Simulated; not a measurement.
# AlAs: single-point calculation

The run: single-point calculation of AlAs (slab, 4 atoms in the cell). Method and program: DFT PBE+D3(BJ), scalar-relativistic, plane waves, PAW, PAW set soft_1, no spin polarisation.

Figures and captions count atoms from 1; the log counts them from 0 in places.

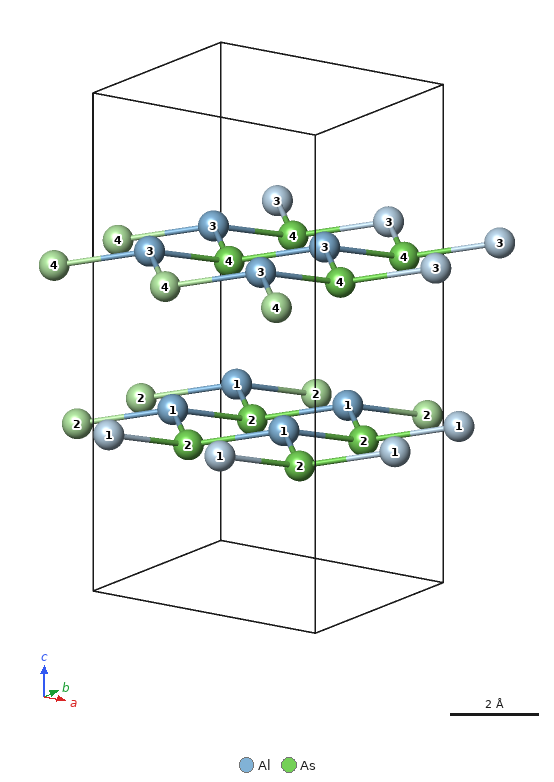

Fig. 1: The structure (ball-and-stick view of the 2 × 2 repeat of the cell, with the vacuum cut short, seen slightly off an axis; neighbours outside the cell are drawn fainter; atoms are numbered from 1 in the order of the input). Near neighbours in the crystal (not all of them lie inside the picture): Al has 3 As at 2.38 Å; As has 3 Al at 2.38 Å.

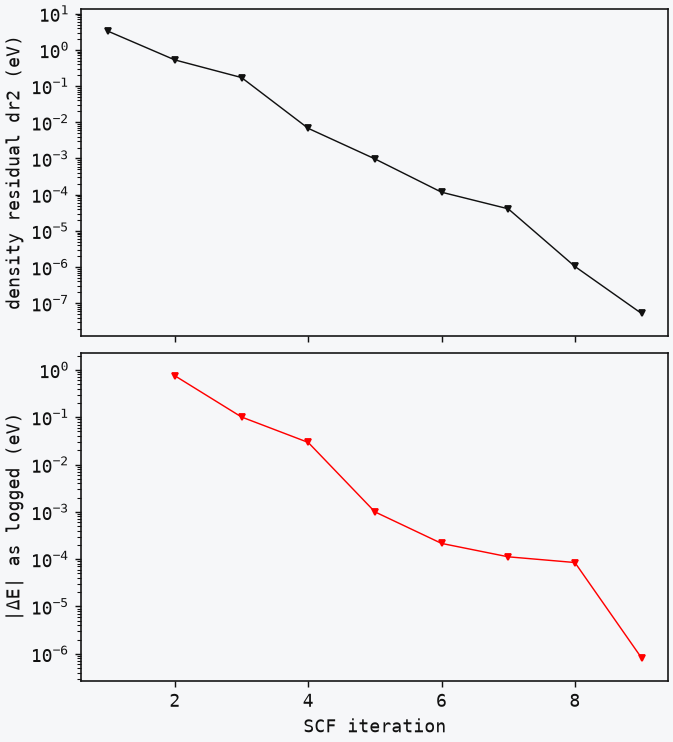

Fig. 2: Convergence of the self-consistent field: density residual dr2 and size of the energy change against the SCF iteration. The residual falls at every step.

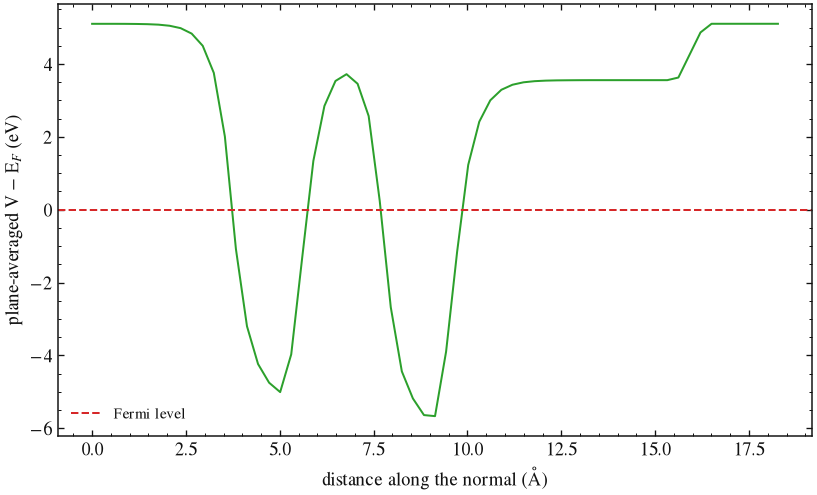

Fig. 3: Plane average of the electrostatic potential energy of an electron across the cell, from the Fermi level. The vacuum level lies 3.56 eV above the Fermi level on the upper side and 5.10 eV on the lower.

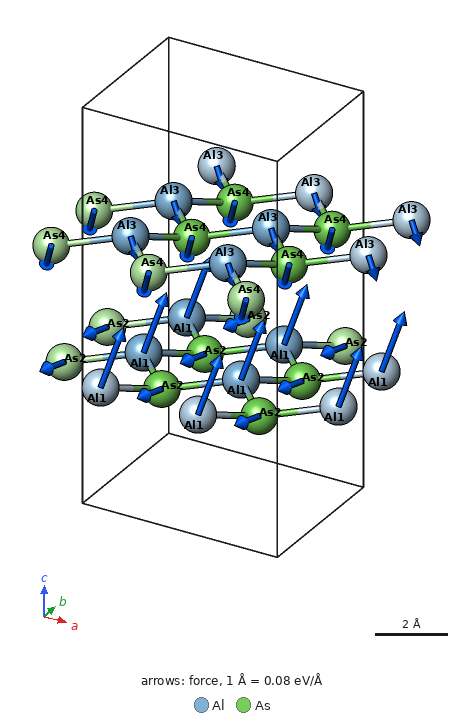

Fig. 4: Forces on the atoms as blue arrows (ball-and-stick view of the 2 × 2 repeat of the cell, with the vacuum cut short, seen slightly off an axis; neighbours outside the cell are drawn fainter; atoms are numbered from 1 in the order of the input). The largest act on Al1 (0.15 eV/Å); As4 (0.12 eV/Å); As2 (0.09 eV/Å); Al3 (0.06 eV/Å). The geometry is not a stationary point of this energy.

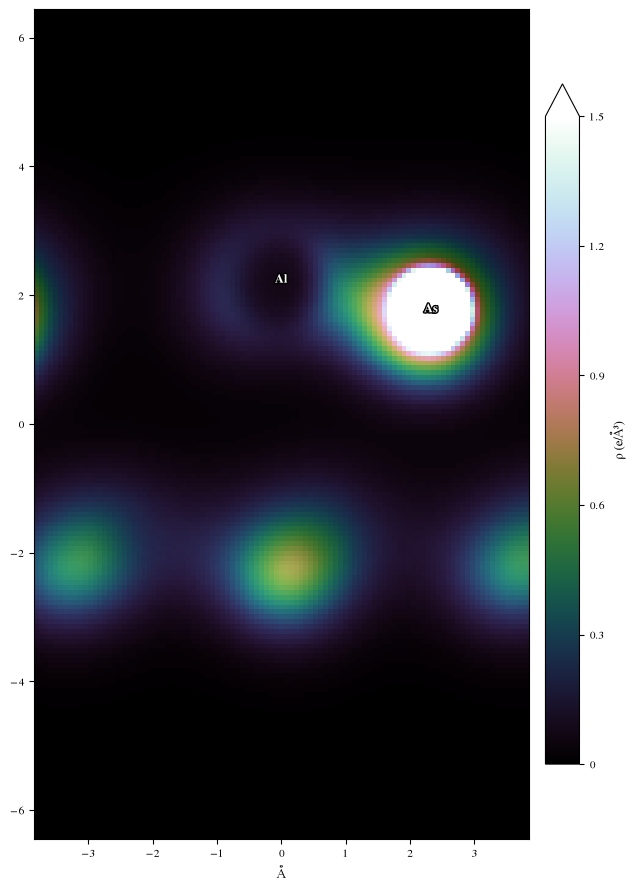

Fig. 5: Valence charge density (pseudo) on the (110) plane of the calculation cell, a cut from vacuum to vacuum. The section cuts through Al and As sites. Al–As (2.38 Å): the density is about 0.52 e/Å³ at the midpoint. The density dies away to nearly zero in the vacuum. The fields are those of the smooth PAW valence density.

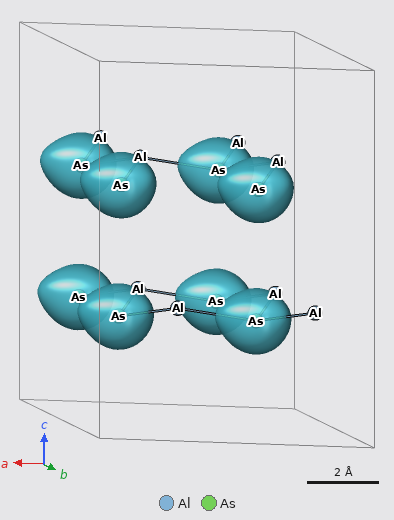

Fig. 6: Isosurface of the valence electron density at 0.5 e/Å³ (cyan), seen at an oblique angle. Sticks mark near contacts. At this value the density breaks into separate islands; it holds about 65 % of the electrons treated as valence. It is pinched off along the Al–As (2.38 Å) contacts. On the grid the lowest density along these lines, outside the cores, is 0.41 e/Å³ (Al–As, 2.38 Å).

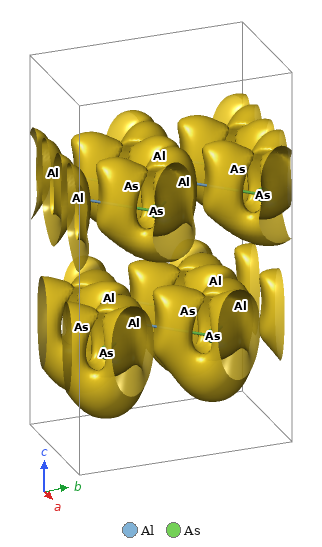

Fig. 7: Isosurface of the electron localisation function at 0.65 (yellow), seen slightly off an axis. Only the valence region is drawn (cores and ρ < 0.01 e/Å³ removed). Sticks mark near contacts. Counts are for one cell; the picture repeats the cell along the surface. Profiles from the grid: Al–As (2.38 Å): the ELF peaks at about 0.90 between the atoms, which marks localised, shared-pair bonding.

The input and output of the run follow.

Input file:
```yaml
crystal:
  lattice:
    - [4.0381638309, 0.0, 0.0]
    - [-2.0190819154, 3.4971524622, 0.0]
    - [0.0, 0.0, 18.4172773539]
  atoms:
    - { symbol: Al, position: [0.3333333333, 0.6666666667, 0.2692384212] }
    - { symbol: As, position: [0.6666666667, 0.3333333333, 0.2443357894] }
    - { symbol: Al, position: [0.4444444444, 1.1111111111, 0.4879807792] }
    - { symbol: As, position: [0.7777777778, 0.7777777778, 0.4630781474] }
basis:
  ecutwfc: 420
kpoints:
  mp_grid: { grid: [9, 9, 1] }
hamiltonian:
  xc: pbe
  pseudopotentials: { kind: paw, paw: { folder: soft_1 } }
  dispersion: d3bj
scf:
  occupations: { method: gaussian, width: 0.05 }
output:
  forces: true
  eigenvalues: true
  write_density: true
  write_potential: true
  elf: true
  volumetric_format: npy
efield:
  axis: 3
  dipole_correction: true
  ramp_width: 0.04
```

Command:
```bash
dft run input.yaml --threads 1 --pin off --max-ram 3072MiB --backend cpu --events-out ev --progress --plain --runs-dir out
```

Log:
```
Engine: dft, aarch64-unknown-linux-gnu
Pseudopotentials: kind: paw
Pseudopotential: Al, paw, valence charge 3, recommended cutoff 420 eV (normal), [file]
Pseudopotential: As, paw, valence charge 15, recommended cutoff 420 eV (normal), [file]
Functional definition: PBE
  parameter kappa = 0.804
  parameter beta = 0.06672455060314922
  exchange = pbe_x(kappa = kappa, mu = beta*pi^2/3)
  correlation = pbe_c(beta = beta)
Crystal: 4 atoms, lattice volume = 260.090 Å³
Basis set: ecut = 420 eV, 5125 PW (Γ), exchange–correlation on 54×54×250 points (8 copies of the dense FFT grid, shifted against one another)
Bands: 22, of which v1, the nominal top of the filled ones, is band 18 counted from 1 (17 counted from 0)
Symmetry: 1 space group operations
Space group: P1 (ITA 1), of the structure as read, at distance tolerance 6.4e-5 Å
k-points: 41 of 81 (time reversal used)
Non-local potential: Al, projectors of the file, l = 0: 2, l = 1: 2, l = 2: 1
Non-local potential: As, projectors of the file, l = 0: 2, l = 1: 2, l = 2: 3, l = 3: 1
PAW form: soft (Blöchl's): semilocal exchange-correlation on the pseudo side does not see the compensation charge
PAW one-centre angular grid: Al, 110 points (default); XC on 64 Gauss nodes
PAW one-centre angular grid: As, 590 points (default); XC on 64 Gauss nodes
Initial density: superposition of atomic densities (neutral atoms: chi_scale 0, normalization atom)
Initial wavefunctions: pseudopotential atomic-orbital guess
Functional: x = pbe(κ = 0.804, μ = 0.2195149727645171), c = pbe(β = 0.06672455060314922)
SCF iter   1: F=—  HF=-10788.883433 eV  |F-HF|=—  |Δ(HF+E_count)|=         —  Δρ=2.53e-2  dr2=3.27e0  ethr=3.10e-3  p=0.000 e·Å  D=8.60e-8 V/Å  ΔV_dip=-0.00 eV  dr2_dipole=2.57e-1  V_vac-E_F(+/−)=5.89/5.89 eV  ⟨swp⟩=7.2  Hψ=4846  notcnv=0
efield: sawtooth ramp at fractional position 0.8462 (placed from the atoms, in the widest stretch of the axis that holds none; the zero of the levels goes with the place), width 0.0400; the density the first Hamiltonian is built on has a dipole p = 0.000 e·Å; the dipole correction subtracts the counter field D = 8.60e-8 V/Å, which shifts the + side's vacuum level by -0.00 eV against the − side's; the planar-averaged density in the ramp window peaks in size at 8.0e-8 e/Å³
preconditioner: auto → Resta (q_TF=auto, 1.962 Å⁻¹)  ε∞=2.3  [insulator: Δε(μ)=1.689 eV  Ē_g=7.961 eV  σ=0.050 eV  W_gap=1.00  n_scr=40 (ndim 8)  ℏωp=9.2 eV  f_vac=0.526  D(μ)=0.00/eV (n_scr^D=0)  ε∞_Penn≈2.3  vacuum switching on, ρ_ref=4.6e-3 e/Å³]
SCF iter   2: F=—  HF=-10788.130976 eV  |F-HF|=—  |Δ(HF+E_count)|=   7.52e-1  Δρ=1.16e-2  dr2=5.28e-1  ethr=3.10e-3  p=0.195 e·Å  D=1.35e-1 V/Å  ΔV_dip=-2.49 eV  dr2_dipole=8.54e-2  V_vac-E_F(+/−)=3.73/6.23 eV  ⟨swp⟩=3.2  Hψ=1851  notcnv=0
SCF iter   3: F=—  HF=-10788.030093 eV  |F-HF|=—  |Δ(HF+E_count)|=   1.01e-1  Δρ=6.07e-3  dr2=1.72e-1  ethr=1.47e-3  p=0.075 e·Å  D=5.19e-2 V/Å  ΔV_dip=-0.96 eV  dr2_dipole=3.20e-2  V_vac-E_F(+/−)=4.24/5.19 eV  ⟨swp⟩=3.4  Hψ=1686  notcnv=0
SCF iter   4: F=—  HF=-10788.000789 eV  |F-HF|=—  |Δ(HF+E_count)|=   2.93e-2  Δρ=1.28e-3  dr2=6.81e-3  ethr=4.77e-4  p=0.129 e·Å  D=9.01e-2 V/Å  ΔV_dip=-1.66 eV  dr2_dipole=1.34e-3  V_vac-E_F(+/−)=3.60/5.25 eV  ⟨swp⟩=3.6  Hψ=1461  notcnv=0
SCF iter   5: F=—  HF=-10788.001788 eV  |F-HF|=—  |Δ(HF+E_count)|=   9.99e-4  Δρ=4.76e-4  dr2=9.75e-4  ethr=1.89e-5  p=0.119 e·Å  D=8.29e-2 V/Å  ΔV_dip=-1.53 eV  dr2_dipole=1.06e-5  V_vac-E_F(+/−)=3.59/5.11 eV  ⟨swp⟩=2.0  Hψ=1973  notcnv=0
SCF iter   6: F=—  HF=-10788.002003 eV  |F-HF|=—  |Δ(HF+E_count)|=   2.15e-4  Δρ=1.76e-4  dr2=1.17e-4  ethr=2.71e-6  p=0.120 e·Å  D=8.34e-2 V/Å  ΔV_dip=-1.54 eV  dr2_dipole=2.97e-6  V_vac-E_F(+/−)=3.58/5.12 eV  ⟨swp⟩=2.0  Hψ=1640  notcnv=0
SCF iter   7: F=—  HF=-10788.002116 eV  |F-HF|=—  |Δ(HF+E_count)|=   1.12e-4  Δρ=6.14e-5  dr2=4.07e-5  ethr=3.24e-7  p=0.121 e·Å  D=8.40e-2 V/Å  ΔV_dip=-1.55 eV  dr2_dipole=2.55e-7  V_vac-E_F(+/−)=3.56/5.11 eV  ⟨swp⟩=2.0  Hψ=1353  notcnv=0
SCF iter   8: F=—  HF=-10788.002031 eV  |F-HF|=—  |Δ(HF+E_count)|=   8.48e-5  Δρ=1.76e-5  dr2=1.04e-6  ethr=1.13e-7  p=0.121 e·Å  D=8.39e-2 V/Å  ΔV_dip=-1.55 eV  dr2_dipole=8.27e-8  V_vac-E_F(+/−)=3.56/5.10 eV  ⟨swp⟩=2.0  Hψ=1435  notcnv=0
SCF iter   9: F=-10788.002032 eV  HF=-10788.002032 eV  |F-HF|=6.87e-9  |Δ(HF+E_count)|=   8.15e-7  Δρ=3.13e-6  dr2=5.22e-8  ethr=2.78e-10  p=0.121 e·Å  D=8.39e-2 V/Å  ΔV_dip=-1.54 eV  dr2_dipole=1.40e-8  V_vac-E_F(+/−)=3.56/5.10 eV  ⟨swp⟩=9.9  Hψ=7286  notcnv=0
SCF 1 converged in 9 iterations: F = -10788.002032 eV  dr2 = 5.22e-8
  greatest PAW one-centre occupation: 0.999 electrons in one spin orbital (limit 2), on the As atom at site 3 (counted from 0), in its partial waves of l = 2
SCF converged after 9 iterations
Free energy (F): -10788.002032 eV
Harris-Foulkes:  -10788.002032 eV  (|F-HF|=6.87e-9)
Internal energy: -10788.002032 eV  (E = F + TS)
E sigma→0 (E₀):  -10788.002032 eV
Fermi energy:    -0.408245 eV
Dipole field:    D = 0.084022 V/Å  (p = 0.120769 e·Å, saw-weighted, corrected)
Work function:   Φ+ = 3.5564 eV   Φ− = 5.1039 eV
Levels:          The Fermi level and band energies are counted from a zero that moves with the ramp; work functions are not
--- Per-component energies (eV) ---
  E_band       = -798.353566
  E_kinetic    = 237.079900
  E_local      = -14650.875315  (includes V_loc(G=0)·N_el)
  E_nonlocal   = -766.048199
  E_hartree    = 7407.440982
  E_xc         = -213.644544
  E_vxc        = -202.258597  (∫ρ·V_xc dr)
  E_paw        = -4965.742417  (= ΣΔE_a)
  E_vpaw       = -231.599052  (= ΣTr[D̂ρ^β])
  E_aug_tail   = -0.000016  (compensation charges beyond the density's cutoff)
  E_efield     = 0.005074  (sawtooth field / dipole correction)
  E_vefield    = 0.472575  (∫n·V_field dr)
  E_ewald      = 2164.519936
  E_disp       = -0.737433  (pairwise vdW)
  E_smearing   = -0.000000  (= −TS)
  E_closure    = 0.000000  (closes the sum)
  Σ components = -10788.002032   (vs F -10788.002032, Δ=0.00e0)
--- Forces (eV/Å), atoms counted from 1 ---
  atom   1  Al     0.03363513     0.03943653     0.14030243
  atom   2  As     0.00974575    -0.08586229    -0.00541390
  atom   3  Al     0.02793584    -0.00003097    -0.05640083
  atom   4  As    -0.07132219     0.04645174    -0.07849034
  max |Σ_I F_I| component: 5.47e-6 eV/Å
--- Band table (eV; the first three rows and the last of 41) ---
  k-point 0: bands = ["-35.9087", "-35.9083", "-35.8761", "-35.8756", "-35.8750", "-35.1424", "-35.1415", "-35.1058", "-35.1050", "-35.1028", "-12.5931", "-11.8079", "-4.1173", "-2.6663", "-2.2397", "-2.2282", "-1.4704", "-1.4643", "0.1415", "0.9987", "2.1039", "3.0583"]
  k-point 1: bands = ["-35.9086", "-35.9083", "-35.8761", "-35.8756", "-35.8751", "-35.1424", "-35.1413", "-35.1058", "-35.1050", "-35.1028", "-12.4940", "-11.7094", "-4.0423", "-3.2273", "-2.5654", "-2.4102", "-2.2054", "-1.6404", "0.7502", "1.7222", "2.2531", "2.9851"]
  k-point 2: bands = ["-35.9085", "-35.9081", "-35.8760", "-35.8756", "-35.8750", "-35.1424", "-35.1410", "-35.1059", "-35.1049", "-35.1027", "-12.2162", "-11.4337", "-4.7286", "-4.0674", "-3.3591", "-2.7771", "-2.0731", "-2.0025", "1.0274", "1.8908", "2.1133", "3.4070"]
  k-point 40: bands = ["-35.9088", "-35.9072", "-35.8761", "-35.8755", "-35.8749", "-35.1419", "-35.1409", "-35.1062", "-35.1048", "-35.1024", "-11.6044", "-10.8281", "-6.4106", "-5.6165", "-3.6934", "-2.9502", "-2.5558", "-1.2702", "0.6411", "1.6284", "1.7615", "2.4776"]
```

Key numbers:

```json
{"quantity": "outcome", "value": "converged"}
{"quantity": "electrons treated", "value": "36"}
{"quantity": "free energy", "value": "−10788.0020 eV"}
{"quantity": "work function, top face", "value": "3.56 eV"}
{"quantity": "work function, bottom face", "value": "5.10 eV"}
{"quantity": "Fermi energy", "value": "−0.408 eV"}
{"quantity": "gap on the k-point mesh", "value": "1.10 eV"}
{"quantity": "work function (upper face)", "value": "3.56 eV"}
{"quantity": "largest force (length of the vector)", "value": "0.150 eV/Å"}
{"quantity": "hardware", "value": "1 thread of Arm Neoverse V2, 24 GiB of memory available, shared host"}
{"quantity": "wall time", "value": "31 s"}
{"quantity": "peak memory", "value": "0.48 GiB"}
```
